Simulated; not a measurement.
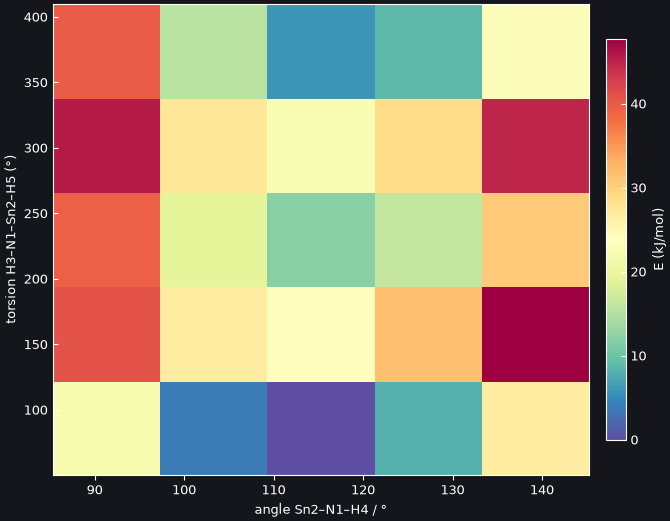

Energy landscape of H₄NSn, SMILES [NH2][SnH2], spin multiplicity 2. Two internal coordinates are moved rigidly from the geometry relaxed at PBE0-D4/def2-TZVP, all others fixed. First axis: angle Sn2–N1–H4. Second axis: torsion H3–N1–Sn2–H5. The grid has 5 × 5 points. Points are written as (first, second). Energies: kJ/mol, counted from the lowest grid point. Method: UKS r2SCAN-D4/def2-TZVPP.

Drawn: one coloured cell a grid point. 

### Summarise what can be read from the map.

The lowest grid point is at (115.3°, 86°). Some other grid points that lie below all their computed neighbours, which need not make them true minima: (115.3°, 230°) (12.0 kJ/mol higher). The highest grid point, (139.3°, 158°), lies 47.7 kJ/mol above the lowest.

The input of one point:

```yaml
crystal:
  periodic: [false, false, false]
  atoms:
    - {symbol: N, position_ang: [-0.201695, -1.011658, 0.072020]}
    - {symbol: Sn, position_ang: [0.529443, 0.885725, -0.054808]}
    - {symbol: H, position_ang: [0.079244, -1.634249, -0.674454]}
    - {symbol: H, position_ang: [-0.036716, -1.480625, 0.953283]}
    - {symbol: H, position_ang: [-0.612884, 1.701871, -1.062474]}
    - {symbol: H, position_ang: [0.412961, 1.481860, 1.563044]}
basis:
  gaussian: {orbitals: def2-TZVPP}
magnetization: {spin_polarized: true, initial_magnetization: 1}
hamiltonian: {xc: r2scan, dispersion: d4}
```

Time and hardware: 25 timed runs behind this (r2SCAN-D4/def2-TZVPP; inputs of 6 atoms) took 3.9 to 4.6 s of wall time each (median 4 s), on 4 threads (processor not recorded). The program was a development build.
